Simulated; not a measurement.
A series of calculations on AlH₃OF₂

**1. Relaxation**

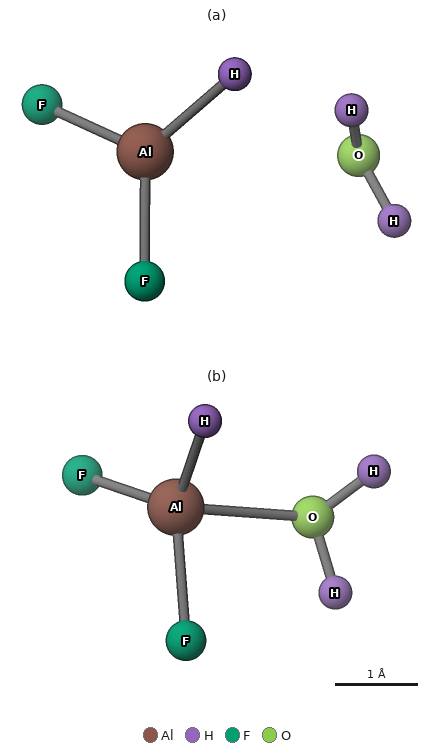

The structure of AlH$_{3}$OF$_{2}$ before (top) and after (bottom) a relaxation, at one scale.

Style: ball-and-stick. Shown at a tilt.

The run was meant to prepare an end point of a later path (reaction) calculation, from a guessed geometry; whether the relaxed structure still is that end point isn't judged here.

The calculation used RKS B3LYP/def2-SVP. Settings: no spin polarisation; force threshold 0.03 eV/Å; at most 50 steps.

> What changed between the two?

The largest move after the best rigid fit is that of an H atom, 0.74 Å. By element the largest moves are H 0.74 Å, O 0.63 Å, F 0.59 Å, Al 0.39 Å. Some distances before and after: Al–O 2.959 → 1.988 Å, Al–F 1.663 → 1.687 Å, H–O 0.988 → 0.970 Å, Al–F 1.657 → 1.671 Å. New bonds form, among them: Al–O (2.96 → 1.99 Å). Bond angles that change, for instance: H–O–H 103.8° → 108.1°, F–Al–F 119.2° → 115.3°, H–Al–F 121.4° → 118.8°. Over 12 geometry steps the energy falls by 94.9 kJ/mol. The largest force component goes from 1 to 0.018 eV/Å.

**2. Relaxation**

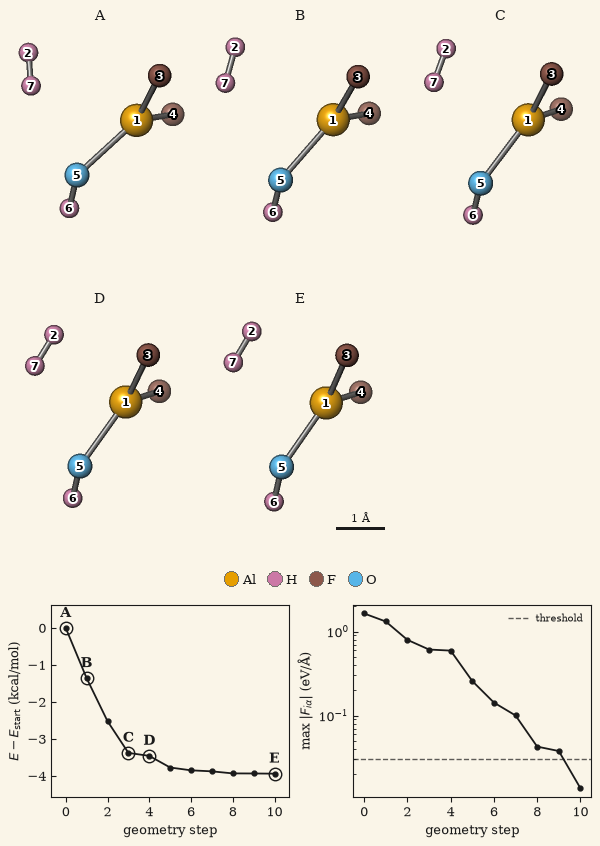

Frames of a relaxation of AlH3OF2, marked on the history of the run. Style: ball-and-stick. Shown face on.

The run was meant to prepare an end point of a later path (reaction) calculation, from a guessed geometry; whether the relaxed structure still is that end point isn't judged here.

Method: RKS B3LYP/def2-SVP. Set-up: no spin polarisation; force threshold 0.03 eV/Å; at most 50 steps.

**What happens along the run?**

The largest move after the best rigid fit is that of H2, 0.51 Å. By element the largest moves are H 0.51 Å, F 0.28 Å, Al 0.22 Å, O 0.22 Å. Among the contacts that change: Al1–H2 2.753 → 2.221 Å, Al1–H7 2.384 → 2.185 Å, Al1–O5 1.741 → 1.690 Å, H2–H7 0.721 → 0.766 Å. Bond angles that change, for instance: Al1–O5–H6 120.6° → 126.2°. After 10 geometry steps the energy has fallen by 3.93 kcal/mol. The largest force component goes from 1.6 to 0.014 eV/Å. Cost: 28 s on 1 thread of Arm Neoverse V2 (shared host), peak memory 0.14 GiB. From step 0 to 1: H2 moves most (0.19 Å), energy −1.36 kcal/mol. From step 1 to 3: H2 moves most (0.23 Å), energy −2.02 kcal/mol. From step 3 to 4: H2 moves most (0.18 Å), energy −0.08 kcal/mol. From step 4 to 10: H2 moves most (0.11 Å), energy −0.48 kcal/mol.

Limits of the set-up: the start holds two separate molecules, 2.2 Å apart at their closest, whose relative position is a soft coordinate and is computed without a dispersion correction.

**3. Path**

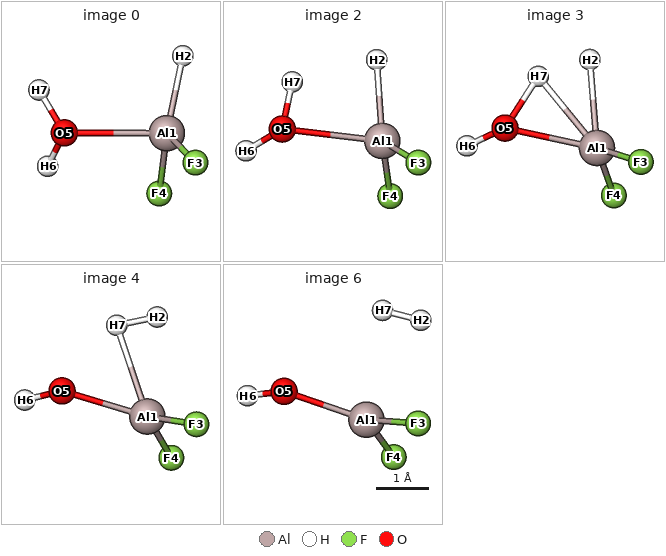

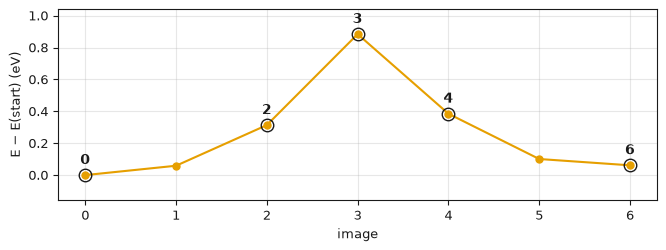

A nudged-elastic-band calculation for AlH$_{3}$OF$_{2}$. Images are numbered from 0 (start) to 6 (end). Style: ball-and-stick. Shown at a tilt.

All numbers below come from an electronic-structure code, RKS B3LYP/def2-SVP. Settings: 5 movable images; climbing image; force threshold 0.05 eV/Å; iteration limit 60; starting path through a guess of the saddle point.

### Read off the barrier and say what moves.

The energy climbs by 0.88 eV to image 3 and then falls by 0.82 eV, so the end point sits at +0.06 eV. Breaking: Al1–H2 (1.58 → 1.75 at the top → 2.22 Å), O5–H7 (0.97 → 1.26 at the top → 2.55 Å). Forming: H2–H7 (2.89 → 1.06 at the top → 0.77 Å). The band converged in 14 iterations. The largest component of the band force went from 4.4 to 0.033 eV/Å. The climbing image converged on the top of the path. Its vibrational analysis gives one imaginary mode (1227i cm⁻¹), as a transition state must have.

Cost: 2.6 min on 1 thread of Arm Neoverse V2, with other jobs on the host, peak memory 0.14 GiB.
